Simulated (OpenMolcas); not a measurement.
# C2H6BFN (SMILES [CH2]N(C)BF), step by step, part 2 of 4

OpenMolcas 26.06. The steps go on from the part before.

## Step 4: An energy scan at CASPT2(3,3)/ANO-R1 (sfX2C, RICD fitting, ipea shift 0.25 Eh, pt2 variant SS) (run 3)

The input, step3.inp:

```
>>> COPY $CurrDir/step2.RasOrb $Project.RasOrb
>>> ForEach K in (1, 2, 3, 4, 5, 6, 7, 8, 9)

&GATEWAY
 Coord=$CurrDir/point$K.xyz
 Basis=ANO-R1
 Group=NoSym
 RICD

&SEWARD

&RASSCF
 FileOrb=$Project.RasOrb
 Spin=2
 Nactel=3 0 0
 Inactive=18
 Ras2=3
 OrbListing=Nothing

&CASPT2
 Imaginary=0.2
 Frozen=5
>>> EndDo
```

Run with:

```
$ export MOLCAS_MEM=1860
$ pymolcas step3.inp > step3.log
```

The program printed:

```text
--- Start Module: gateway ---

                                              &GATEWAY

                       available to each process: 1.9 GB of memory, 1 thread

++    Symmetry information:
      ---------------------

                    Character Table for C1

                             E
                    a        1  x, y, xy, Rz, z, xz, Ry, yz, Rx, I
--

++    Basis set information:
      ----------------------

      Basis set label: C.ANO-R...3S2P1D.

      Electronic valence basis set:
      ------------------
      Associated Effective Charge   6.000000 au
      Associated Actual Charge      6.000000 au
      Nuclear Model: Finite nucleus - Gaussian distribution
        Gaussian exponent, Xi/bohr**(-2):  6.80775E+08

      Shell  nPrim  nBasis  Cartesian Spherical Contaminant
         s      12       3        X
         p       7       2        X
         d       3       1                 X

      Basis set label: N.ANO-R...3S2P1D.

      Electronic valence basis set:
      ------------------
      Associated Effective Charge   7.000000 au
      Associated Actual Charge      7.000000 au
      Nuclear Model: Finite nucleus - Gaussian distribution
        Gaussian exponent, Xi/bohr**(-2):  6.28656E+08

      Shell  nPrim  nBasis  Cartesian Spherical Contaminant
         s      13       3        X
         p       8       2        X
         d       4       1                 X

      Basis set label: C.ANO-R...3S2P1D.

      Electronic valence basis set:
      ------------------
      Associated Effective Charge   6.000000 au
      Associated Actual Charge      6.000000 au
      Nuclear Model: Finite nucleus - Gaussian distribution
        Gaussian exponent, Xi/bohr**(-2):  6.80775E+08

      Shell  nPrim  nBasis  Cartesian Spherical Contaminant
         s      12       3        X
         p       7       2        X
         d       3       1                 X

      Basis set label: B.ANO-R...3S2P1D.

      Electronic valence basis set:
      ------------------
      Associated Effective Charge   5.000000 au
      Associated Actual Charge      5.000000 au
      Nuclear Model: Finite nucleus - Gaussian distribution
        Gaussian exponent, Xi/bohr**(-2):  7.11787E+08

      Shell  nPrim  nBasis  Cartesian Spherical Contaminant
         s      12       3        X
         p       7       2        X
         d       3       1                 X

      Basis set label: F.ANO-R...3S2P1D.

      Electronic valence basis set:
      ------------------
      Associated Effective Charge   9.000000 au
      Associated Actual Charge      9.000000 au
      Nuclear Model: Finite nucleus - Gaussian distribution
        Gaussian exponent, Xi/bohr**(-2):  5.35469E+08

      Shell  nPrim  nBasis  Cartesian Spherical Contaminant
         s      13       3        X
         p       8       2        X
         d       4       1                 X

      Basis set label: H.ANO-R...2S1P.

      Electronic valence basis set:
      ------------------
      Associated Effective Charge   1.000000 au
      Associated Actual Charge      1.000000 au
      Nuclear Model: Finite nucleus - Gaussian distribution
        Gaussian exponent, Xi/bohr**(-2):  2.12482E+09

      Shell  nPrim  nBasis  Cartesian Spherical Contaminant
         s       7       2        X
         p       4       1        X
--

++    Molecular structure info:
      -------------------------

                    ************************************************
                    **** Cartesian Coordinates / bohr, angstrom ****
                    ************************************************

     Center  Label                x              y              z                     x              y              z
        1      C1               1.474236      -0.332206       2.480604              0.780132      -0.175796       1.312679
        2      N2               0.395769      -0.355450       0.116178              0.209432      -0.188096       0.061479
        3      C3              -1.585420       1.492513      -0.330364             -0.838968       0.789804      -0.174821
[... 7 lines of this table left out ...]
       11      H11              2.791375      -3.579701      -1.382752              1.477132      -1.894296      -0.731721

                    ***************************************
                    *    InterNuclear Distances / bohr    *
                    ***************************************

               1 C1            2 N2            3 C3            4 B4            5 F5            6 H6
    1 C1       0.000000
    2 N2       2.598872        0.000000
    3 C3       4.537911        2.745811        0.000000
    4 B4       4.605612        2.663195        4.723327        0.000000
[... 6 lines of this table left out ...]
   11 H11      5.215994        4.287367        6.781682        2.256756        4.133775        4.704256

               7 H7            8 H8            9 H9           10 H10          11 H11
    7 H7       0.000000
    8 H8       6.861080        0.000000
    9 H9       4.889636        3.353719        0.000000
   10 H10      4.894813        3.353739        3.353246        0.000000
   11 H11      7.246774        7.105388        7.987318        7.986176        0.000000

                    *******************************************
                    *    InterNuclear Distances / angstrom    *
                    *******************************************

[... 103 lines left out ...]
      Nuclear repulsion energy =  166.92064202
[... 88 lines left out ...]
      printout of CI-coefficients larger than  0.05 for root  1
[... 9 lines left out ...]
      *                                                    Final results                                                     *
[... 19 lines left out ...]
::    RASSCF root number  1 Total energy:   -258.08464440
[... 104 lines left out ...]
      Spin density orbitals for root   1 are written to the SPDORB.1 file
[... 99 lines left out ...]
  FINAL CASPT2 RESULT:
[... 26 lines left out ...]
::    CASPT2 Root  1     Total energy:   -258.79488307
[... 338 lines left out ...]
      Note: transformation to natural orbitals
[... 8 lines left out ...]
      Natural orbitals and occupation numbers for root  1
[... 20 lines left out ...]
      Final state energy(ies):
[... 106 lines left out ...]
      Natural orbitals for root   1 are written to the RASORB.1 file
[... 72 lines left out ...]
 Compute H0 matrices for state    1
[... 34 lines left out ...]
      Reference weight:           0.82717
[... 350 lines left out ...]
      Convergence after 10 iterations
[... 12 lines left out ...]
      conf/sym  111     Coeff  Weight
[... 14 lines left out ...]
      RASSCF energy for state  1                   -258.09144760
[... 42 lines left out ...]
      Dipole Moment (debye):
[... 128 lines left out ...]
      Imaginary shift                            0.20
[... 50 lines left out ...]
      Total energy:            -258.8003256482
[... 343 lines left out ...]
                                         RASSCF iterations: Energy and convergence statistics
[... 21 lines left out ...]
      energy=    -258.069429
[... 12 lines left out ...]
++    Final optimization conditions:
[... 17 lines left out ...]
      Von Neumann Entropy (Root   1) =  0.65042
[... 115 lines left out ...]
 ###    WARNING: User changed nr of frozen orbitals.                         ###
[... 88 lines left out ...]
      Reference energy:        -258.0694288581
[... 224 lines left out ...]
      Dipole Moment (debye):
[... 128 lines left out ...]
      Imaginary shift                            0.20
[... 49 lines left out ...]
      Total energy:            -258.7379271434
[... 342 lines left out ...]
                                         RASSCF iterations: Energy and convergence statistics
[... 21 lines left out ...]
      energy=    -257.990976
[... 13 lines left out ...]
++    Final optimization conditions:
[... 17 lines left out ...]
      Von Neumann Entropy (Root   1) =  0.92676
[... 115 lines left out ...]
 ###    WARNING: User changed nr of frozen orbitals.                         ###
[... 87 lines left out ...]
      Reference energy:        -257.9909760851
[... 279 lines left out ...]
      Nuclear repulsion energy =  163.67408742
[... 88 lines left out ...]
      printout of CI-coefficients larger than  0.05 for root  1
[... 11 lines left out ...]
      *                                                    Final results                                                     *
[... 19 lines left out ...]
::    RASSCF root number  1 Total energy:   -257.95839328
[... 104 lines left out ...]
      Spin density orbitals for root   1 are written to the SPDORB.1 file
[... 96 lines left out ...]
  FINAL CASPT2 RESULT:
[... 31 lines left out ...]
::    CASPT2 Root  1     Total energy:   -258.65594770
[... 336 lines left out ...]
      Note: transformation to natural orbitals
[... 10 lines left out ...]
      Natural orbitals and occupation numbers for root  1
[... 20 lines left out ...]
      Final state energy(ies):
[... 106 lines left out ...]
      Natural orbitals for root   1 are written to the RASORB.1 file
[... 72 lines left out ...]
 Compute H0 matrices for state    1
[... 32 lines left out ...]
      Reference weight:           0.82855
[... 349 lines left out ...]
      Convergence after  8 iterations
[... 12 lines left out ...]
      conf/sym  111     Coeff  Weight
[... 16 lines left out ...]
      RASSCF energy for state  1                   -257.93352100
[... 42 lines left out ...]
      Dipole Moment (debye):
[... 47 lines left out ...]
      Total        0.0877
--

      Natural Bond Order analysis for root number:  1

++    Natural Bond Order analysis
      ---------------------------
      Based on LoProp computed density
      -------------------------------------------------------------------------------------
      Atom A       Atom B       Bond Order | Atom A       Atom B       Bond Order
        B4           H11            0.830  |   C3           H9             0.780
        C3           H8             0.781  |   C3           H10            0.786
      -------------------------------------------------------------------------------------
      NBO located      6.356 electrons involved in    4 bonds.
      NBO located      0.998 non-bonded electrons on atom C1
      NBO located      0.997 non-bonded electrons on atom N2
      NBO located      0.975 non-bonded electrons on atom C3
      NBO located      0.985 non-bonded electrons on atom B4
      NBO located      1.000 non-bonded electrons on atom F5
      NBO located      0.987 non-bonded electrons on atom F5
      The remaining   10.428 electrons are to be considered as diffuse
--

--

      Average orbitals are written to the RASORB file
      Natural orbitals for root   1 are written to the RASORB.1 file
      Spin density orbitals for root   1 are written to the SPDORB.1 file

--- Stop Module: rasscf /rc=_RC_ALL_IS_WELL_ ---
--- Module rasscf spent 4 seconds ---

--- Start Module: caspt2 ---

                                              &CASPT2

                       available to each process: 1.9 GB of memory, 1 thread

 ###############################################################################
 ###    WARNING: User changed nr of frozen orbitals.                         ###
 ###############################################################################

++    Wave function specifications:
      -----------------------------

      Number of closed shell electrons          26
      Number of electrons in active shells       3
      Max number of holes in RAS1 space          0
      Max number of electrons in RAS3 space      0
      Number of inactive orbitals               13
      Number of active orbitals                  3
      Number of secondary orbitals              79
      Spin quantum number                      0.5
      State symmetry                             1
      Number of CSFs                             8
      Number of CASSCF root(s) available         1
      CASPT2 state passed to geometry opt.       1
      A file JOBMIX will be created
      This is a CASSCF or RASSCF reference function
--

++    Orbital specifications:
      -----------------------

      Symmetry species                           1
                                                 a
      Frozen orbitals                            5
      Inactive orbitals                         13
      Active orbitals                            3
      Secondary orbitals                        79
      Deleted orbitals                           0
      Number of basis functions                100
--

++    CASPT2 specifications:
      ----------------------

      Type of calculation                        SS-CASPT2
      Fock operator                              state-specific
      IPEA shift                                 0.25
      Real shift                                 0.00
      Imaginary shift                            0.20
      The input orbitals will be transformed to quasi-canonical
--

--------------------------------------------------------------------------------
 Estimated memory requirements:
  POLY3 :                   250248
  RHS:                      861220
  SIGMA :                   825120
  PRPCTL:                        0
 Available workspace:    232482008

++ CASPT2 computation for group   1

********************************************************************************
 Multi-State initialization phase begins for group   1
--------------------------------------------------------------------------------
********************************************************************************
 Compute H0 matrices for state    1
--------------------------------------------------------------------------------
--------------------------------------------------------------------------------
 H0 matrices have been computed.

********************************************************************************
  CASPT2 EQUATION SOLUTION
--------------------------------------------------------------------------------

  Total nr of CASPT2 parameters:
   Before reduction:      861283
   After  reduction:      847820

 Variance of |WF0>:       2.8066306838

 The contributions to the second order correlation energy in atomic units.
-----------------------------------------------------------------------------------------------------------------------------
  IT.      VJTU        VJTI        ATVX        AIVX        VJAI        BVAT        BJAT        BJAI        TOTAL       RNORM
-----------------------------------------------------------------------------------------------------------------------------
   1    -0.000046   -0.000306   -0.000163   -0.011711   -0.019864   -0.005883   -0.049801   -0.598828   -0.686602    0.002504
   2    -0.000047   -0.000302   -0.000165   -0.011814   -0.019879   -0.005892   -0.049870   -0.598881   -0.686851    0.000374
   3    -0.000047   -0.000302   -0.000166   -0.011819   -0.019879   -0.005893   -0.049865   -0.598874   -0.686845    0.000053
   4    -0.000047   -0.000302   -0.000165   -0.011818   -0.019879   -0.005892   -0.049863   -0.598873   -0.686839    0.000005
-----------------------------------------------------------------------------------------------------------------------------

  FINAL CASPT2 RESULT:

      Reference energy:        -257.9335210048
      E2 (Non-variational):      -0.6868390568
      Shift correction:          -0.0029588011
      E2 (Variational):          -0.6897978579
      Total energy:            -258.6233188627
      Residual norm:              0.0000007395
      Reference weight:           0.82988

      Contributions to the CASPT2 correlation energy
      Active & Virtual Only:         -0.0060576668
      One Inactive Excited:          -0.0617286305
      Two Inactive Excited:          -0.6190527596

++ Denominators, etc.
--------------------------------------------------------------------------------------------------------------
 Report on small energy denominators, large coefficients, and large energy contributions.
CASE  SYMM ACTIVE-MIX  NON-ACTIVE INDICES          DENOMINATOR     RHS VALUE       COEFFICIENT     CONTRIBUTION
VJTU     1  Mu1.0001  In1.018                       0.26226490     -0.00085635      0.00226390     -0.00000194
ATVX     1  Mu1.0001  Se1.022                       0.25000202     -0.00000001      0.00000035     -0.00000000
ATVX     1  Mu1.0001  Se1.023                       0.28254564     -0.00004917      0.00045524     -0.00000002
ATVX     1  Mu1.0001  Se1.024                       0.29852332      0.00000029     -0.00000138     -0.00000000
--

   (Skipping property calculation,
    use PROP keyword to activate)
--

  Total CASPT2 energies:
::    CASPT2 Root  1     Total energy:   -258.62331886

  A NEW JOBIPH FILE NAMED 'JOBMIX' IS PREPARED.
********************************************************************************
--- Stop Module: caspt2 /rc=_RC_ALL_IS_WELL_ ---
--- Module caspt2 spent 2 seconds ---

>>> END FOREACH

.##################.
.# Happy landing! #.
.##################.

    Timing: Wall=112.94 User=103.80 System=8.22
```

It took 1.9 min on 1 thread of Intel Xeon Platinum 8259CL at 2.50GHz (Skylake/Cascade Lake), shared host; peak memory 0.085 GiB.

The scan, from its lowest point:

| H6–C1 (Å) | energy (kJ/mol) |
| --- | --- |
| 0.970 | 29.0 |
| 1.078 | 0.0 |
| 1.186 | 14.7 |
| 1.348 | 75.9 |
| 1.563 | 178.6 |
| 1.833 | 296.0 |
| 2.156 | 393.8 |
| 2.588 | 455.9 |
| 3.235 | 479.5 |

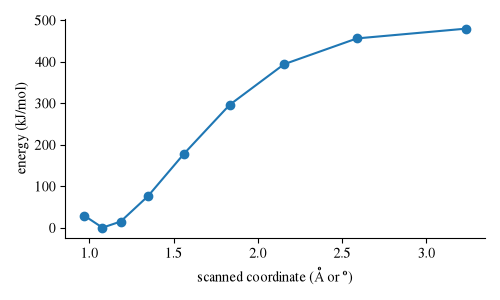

Energy along the scan.

(Part 2 of 4 ends here.)
